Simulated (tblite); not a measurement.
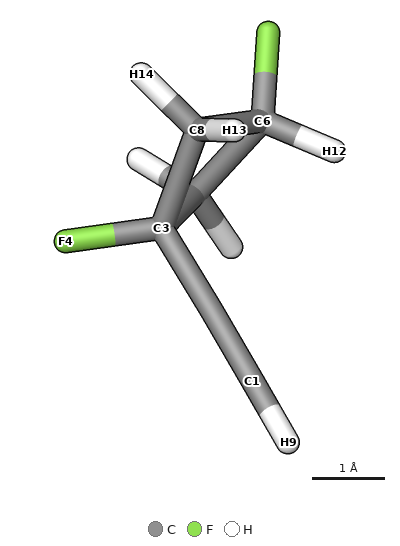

**Figure 1.** The starting structure (stick view, seen at an oblique angle; atoms are numbered from 1 in the order of the input). Bond lengths as drawn: C–C 1.22 to 1.56 Å, C–F 1.35 Å and C–H 1.06 to 1.10 Å.

**C6H6F2: geometry relaxation**

System: C6H6F2.
Method: GFN2-xTB geometry optimisation, gas phase (tblite 0.8.0).

It belongs to a series of runs on one base structure; here: constitutional isomer.

### Input
```
{"job": {"kind": "relax", "xc": "GFN2-xTB", "basis": "xTB"}, "charge": 0, "multiplicity": 1}
C      2.555700    -0.263700     1.038000
C      1.354900    -0.110200     0.920600
C     -0.067600     0.058700     0.806500
F     -0.605400     0.218900     2.031900
C     -0.790400    -0.985200    -0.082700
C     -0.677300     0.003000    -1.270500
F     -1.751700     0.093300    -2.078500
C     -0.510200     1.135600    -0.224300
H      3.604900    -0.393000     1.146100
H     -0.283400    -1.942200    -0.227100
H     -1.826400    -1.185900     0.212200
H      0.241500    -0.156100    -1.848700
H      0.211700     1.903500    -0.473000
H     -1.456900     1.622900     0.027400
```

The first line tells a small driver script what to run in tblite; the rest is the geometry in Å.

Machine: 1 CPU thread, shared host.

Command:
```bash
OMP_NUM_THREADS=1 python <driver script> task.json out
```

### What the program printed
```
step      E/eV     max force
  0    -687.96352    2.397
  1    -687.93127    5.628
  2    -688.04271    0.962
  3    -688.05572    0.306
  4    -688.06403    0.220
  5    -688.07257    0.206
  6    -688.07459    0.177
  7    -688.07697    0.119
  8    -688.07883    0.157
  9    -688.08050    0.133
 10    -688.08147    0.083
 11    -688.08220    0.083
 12    -688.08302    0.111
 13    -688.08413    0.098
 14    -688.08517    0.087
 15    -688.08582    0.052
 16    -688.08619    0.055
 17    -688.08656    0.063
 18    -688.08716    0.080
 19    -688.08802    0.093
 20    -688.08896    0.076
 21    -688.08972    0.073
 22    -688.09031    0.080
 23    -688.09098    0.086
 24    -688.09185    0.076
 25    -688.09283    0.086
 26    -688.09374    0.080
 27    -688.09438    0.058
 28    -688.09475    0.044
 29    -688.09495    0.038
 30    -688.09509    0.032
 31    -688.09525    0.031
 32    -688.09553    0.046
 33    -688.09595    0.060
 34    -688.09646    0.056
 35    -688.09697    0.050
 36    -688.09745    0.052
 37    -688.09802    0.054
 38    -688.09875    0.071
 39    -688.09945    0.063
 40    -688.09991    0.037
 41    -688.10012    0.034
 42    -688.10025    0.026
 43    -688.10036    0.023
 44    -688.10043    0.016
 45    -688.10046    0.015
 46    -688.10048    0.014
 47    -688.10051    0.011
 48    -688.10053    0.010
 49    -688.10054    0.006
```

### Trajectory as extended XYZ (Å, eV, eV/Å), 8 of the 50 frames kept, from step=0 to step=49
```
14
Properties=species:S:1:pos:R:3:forces:R:3 step=0 energy=-687.96352
C     2.5557   -0.2637    1.0380   -1.5570   0.2030  -0.1260
C     1.3549   -0.1102    0.9206    2.3670  -0.3710   0.0540
C    -0.0676    0.0587    0.8065   -0.6730   0.1650  -1.0710
F    -0.6054    0.2189    2.0319   -0.4980   0.1010   0.9790
C    -0.7904   -0.9852   -0.0827    0.3220  -0.5790  -0.4650
C    -0.6773    0.0030   -1.2705    0.2710   0.1140   1.4530
F    -1.7517    0.0933   -2.0785   -0.2470   0.0000  -0.3920
C    -0.5102    1.1356   -0.2243    0.2490   0.0990  -0.4130
H     3.6049   -0.3930    1.1461   -0.5110   0.0700  -0.0620
H    -0.2834   -1.9422   -0.2271   -0.0080   0.0500   0.1070
H    -1.8264   -1.1859    0.2122    0.2780   0.3240   0.0220
H     0.2415   -0.1561   -1.8487   -0.3190   0.0260  -0.1740
H     0.2117    1.9035   -0.4730    0.1950   0.1450   0.0160
H    -1.4569    1.6229    0.0274    0.1310  -0.3450   0.0730
14
Properties=species:S:1:pos:R:3:forces:R:3 step=7 energy=-688.07697
C     2.5329   -0.2603    1.0387   -0.0940   0.0110  -0.0050
C     1.3518   -0.1165    0.9054    0.0680   0.0020   0.0760
C    -0.0799    0.0632    0.7936    0.0170  -0.0080   0.0170
F    -0.6308    0.2195    2.0497   -0.0420  -0.0040  -0.0440
C    -0.7655   -1.0007   -0.0910   -0.0360   0.0360  -0.0320
C    -0.6722    0.0057   -1.2420    0.0340  -0.0200  -0.1060
F    -1.7513    0.0918   -2.0793   -0.0430   0.0100   0.1110
C    -0.4871    1.1424   -0.2325   -0.0270  -0.0220  -0.0250
H     3.5681   -0.3880    1.1406    0.0480  -0.0080  -0.0100
H    -0.2673   -1.9593   -0.2175    0.0170   0.0510   0.0430
H    -1.7979   -1.1515    0.2175    0.0060   0.0000   0.0210
H     0.2051   -0.1520   -1.8713    0.0490  -0.0050  -0.1070
H     0.2368    1.9188   -0.4715   -0.0140  -0.0520   0.0460
H    -1.4433    1.5865    0.0373    0.0180   0.0100   0.0150
14
Properties=species:S:1:pos:R:3:forces:R:3 step=14 energy=-688.08517
C     2.5341   -0.2604    1.0437    0.0260  -0.0020   0.0150
C     1.3509   -0.1135    0.9359   -0.0430   0.0060  -0.0010
C    -0.0809    0.0632    0.7958    0.0290  -0.0080   0.0040
F    -0.6661    0.2196    2.0371    0.0120   0.0030  -0.0300
C    -0.7551   -0.9993   -0.0983    0.0430   0.0010   0.0630
C    -0.6672    0.0035   -1.2541   -0.0030   0.0160   0.0400
F    -1.7775    0.0957   -2.0457   -0.0680   0.0050  -0.0210
C    -0.4777    1.1370   -0.2399    0.0380  -0.0040   0.0780
H     3.5733   -0.3892    1.1343   -0.0740   0.0090   0.0020
H    -0.2504   -1.9561   -0.2009   -0.0040   0.0100  -0.0400
H    -1.7886   -1.1439    0.2122    0.0200  -0.0400  -0.0260
H     0.1875   -0.1497   -1.9173    0.0060  -0.0090  -0.0140
H     0.2513    1.9127   -0.4573    0.0030  -0.0150  -0.0400
H    -1.4341    1.5800    0.0322    0.0170   0.0270  -0.0300
14
Properties=species:S:1:pos:R:3:forces:R:3 step=21 energy=-688.08972
C     2.5267   -0.2580    1.0596    0.0380  -0.0050   0.0070
C     1.3434   -0.1101    0.9631   -0.0140  -0.0020  -0.0300
C    -0.0834    0.0641    0.8038   -0.0150   0.0020  -0.0300
F    -0.6882    0.2241    2.0338   -0.0120  -0.0050  -0.0160
C    -0.7389   -1.0021   -0.1000   -0.0190  -0.0290   0.0080
C    -0.6747    0.0058   -1.2512   -0.0320  -0.0070  -0.0030
F    -1.8157    0.1028   -2.0009   -0.0190   0.0050  -0.0500
C    -0.4621    1.1366   -0.2401   -0.0070   0.0170  -0.0160
H     3.5643   -0.3881    1.1389    0.0150   0.0010   0.0320
H    -0.2250   -1.9507   -0.2225    0.0720   0.0050   0.0110
H    -1.7696   -1.1773    0.1981   -0.0340  -0.0030   0.0420
H     0.1558   -0.1488   -1.9450   -0.0190   0.0100  -0.0050
H     0.2767    1.8965   -0.4754    0.0540  -0.0070   0.0150
H    -1.4100    1.6048    0.0156   -0.0090   0.0170   0.0360
14
Properties=species:S:1:pos:R:3:forces:R:3 step=28 energy=-688.09475
C     2.5196   -0.2553    1.0825    0.0140  -0.0040   0.0030
C     1.3369   -0.1096    0.9751   -0.0010  -0.0040   0.0050
C    -0.0881    0.0636    0.7985   -0.0150   0.0120  -0.0060
F    -0.7133    0.2270    2.0170    0.0060  -0.0050   0.0230
C    -0.7301   -1.0090   -0.1063    0.0040   0.0060  -0.0270
C    -0.7043    0.0086   -1.2536   -0.0040   0.0000  -0.0140
F    -1.8670    0.1128   -1.9701    0.0090   0.0020   0.0170
C    -0.4499    1.1381   -0.2478   -0.0100   0.0030  -0.0360
H     3.5563   -0.3847    1.1697    0.0280   0.0000   0.0340
H    -0.1661   -1.9277   -0.2431   -0.0290  -0.0180  -0.0030
H    -1.7488   -1.2301    0.2068    0.0270   0.0030   0.0050
H     0.1029   -0.1439   -1.9754   -0.0250   0.0010  -0.0060
H     0.3246    1.8602   -0.4916   -0.0110   0.0120  -0.0100
H    -1.3733    1.6495    0.0162    0.0070  -0.0070   0.0150
14
Properties=species:S:1:pos:R:3:forces:R:3 step=35 energy=-688.09697
C     2.5262   -0.2566    1.1014   -0.0110   0.0100   0.0440
C     1.3445   -0.1099    0.9798    0.0250   0.0090  -0.0260
C    -0.0790    0.0638    0.7875    0.0170  -0.0290  -0.0050
F    -0.7097    0.2223    2.0063    0.0150   0.0100  -0.0240
C    -0.7221   -1.0106   -0.1158   -0.0180   0.0020  -0.0090
C    -0.7232    0.0114   -1.2609   -0.0060   0.0000   0.0110
F    -1.9012    0.1195   -1.9515   -0.0060  -0.0070   0.0380
C    -0.4455    1.1400   -0.2581    0.0120  -0.0310   0.0130
H     3.5608   -0.3809    1.2252   -0.0050  -0.0050  -0.0010
H    -0.1612   -1.9308   -0.2614    0.0200   0.0400  -0.0210
H    -1.7304   -1.2464    0.2180   -0.0250   0.0400  -0.0140
H     0.0636   -0.1409   -2.0054   -0.0080   0.0120   0.0250
H     0.3330    1.8547   -0.5149   -0.0240  -0.0170   0.0010
H    -1.3564    1.6639    0.0276    0.0130  -0.0340  -0.0340
14
Properties=species:S:1:pos:R:3:forces:R:3 step=42 energy=-688.10025
C     2.5355   -0.2529    1.1638   -0.0090   0.0050   0.0110
C     1.3612   -0.1103    0.9808    0.0070  -0.0110  -0.0030
C    -0.0598    0.0583    0.7672    0.0140  -0.0020  -0.0020
F    -0.7018    0.2196    1.9813    0.0240   0.0050  -0.0080
C    -0.7096   -1.0146   -0.1333    0.0000   0.0070   0.0060
C    -0.7606    0.0145   -1.2686    0.0060   0.0100   0.0030
F    -1.9760    0.1311   -1.8892   -0.0080  -0.0010  -0.0070
C    -0.4307    1.1348   -0.2757   -0.0010   0.0100   0.0200
H     3.5660   -0.3761    1.3198   -0.0120   0.0020  -0.0040
H    -0.1338   -1.9192   -0.3096   -0.0030   0.0010   0.0090
H    -1.7059   -1.2654    0.2246   -0.0040  -0.0110  -0.0090
H    -0.0159   -0.1315   -2.0546    0.0010  -0.0130  -0.0200
H     0.3528    1.8327   -0.5582    0.0100  -0.0060   0.0070
H    -1.3218    1.6784    0.0294   -0.0250   0.0040  -0.0040
14
Properties=species:S:1:pos:R:3:forces:R:3 step=49 energy=-688.10054
C     2.5365   -0.2521    1.1675    0.0000  -0.0010  -0.0040
C     1.3635   -0.1127    0.9742   -0.0010  -0.0010   0.0000
C    -0.0579    0.0579    0.7657    0.0020   0.0050  -0.0020
F    -0.6910    0.2206    1.9839    0.0010  -0.0020  -0.0020
C    -0.7118   -1.0135   -0.1333    0.0020   0.0010   0.0060
C    -0.7594    0.0151   -1.2697    0.0010  -0.0050   0.0030
F    -1.9737    0.1309   -1.8933    0.0010   0.0040   0.0020
C    -0.4327    1.1353   -0.2746   -0.0010   0.0000  -0.0040
H     3.5668   -0.3760    1.3224   -0.0030   0.0010   0.0020
H    -0.1388   -1.9204   -0.3070   -0.0010   0.0010   0.0010
H    -1.7094   -1.2619    0.2229   -0.0010  -0.0020  -0.0030
H    -0.0141   -0.1334   -2.0553    0.0000   0.0010  -0.0010
H     0.3493    1.8361   -0.5547    0.0000   0.0000   0.0020
H    -1.3280    1.6738    0.0291    0.0000   0.0000   0.0000
```

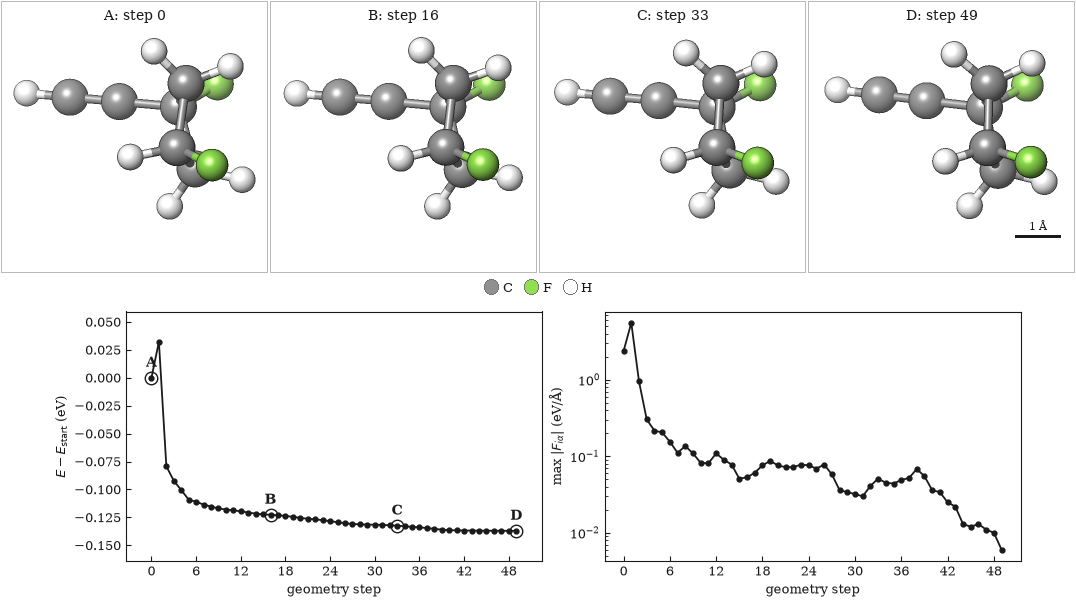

**Figure 2.** Frames of the relaxation (ball-and-stick view, seen at a tilt) above the curves, on which the letters mark them (steps are counted from 0).

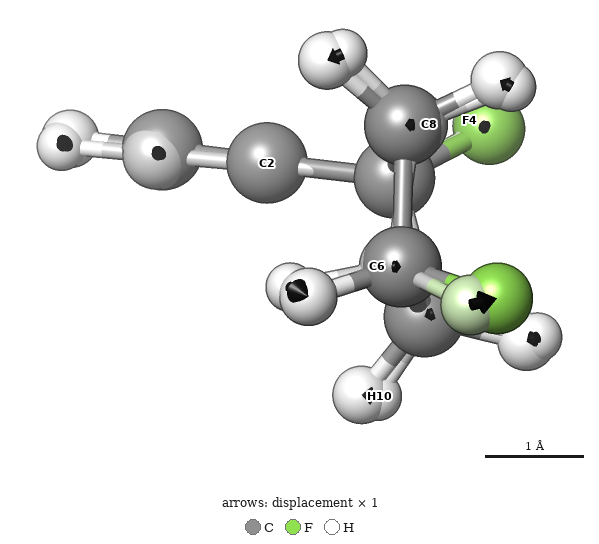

**Figure 3.** Start (faint) and end (solid) with the displacements as black arrows, at true length (ball-and-stick view, seen at a tilt). The two geometries are laid on each other by the best rigid fit. After 49 geometry steps the energy has fallen by 0.137 eV. Largest force component: 2.4 eV/Å at the start, 0.006 eV/Å at the end. H12 moves most after the best rigid fit: 0.33 Å. Largest moves by element: H 0.33 Å, F 0.29 Å, C 0.13 Å. Among the contacts that change: C3–F4 1.348 → 1.382 Å, C6–F7 1.347 → 1.370 Å, C1–C2 1.216 → 1.197 Å, C5–C6 1.549 → 1.534 Å. Among the angles that change: F7–C6–H12 111.2° → 106.8°, C5–C6–H12 111.9° → 114.9°, C3–C8–H14 113.7° → 110.9°. (Atoms are counted from 1 in the order of the input.)

### Summary

- outcome: converged
- total energy: −688.1005 eV
- peak memory: 0.18 GiB

Time and hardware: the GFN2-xTB geometry optimisation behind this (14 atoms in its input) took 0.26 s of wall time on one thread of Arm Neoverse V1. The machine was shared with other jobs, which can slow a run.
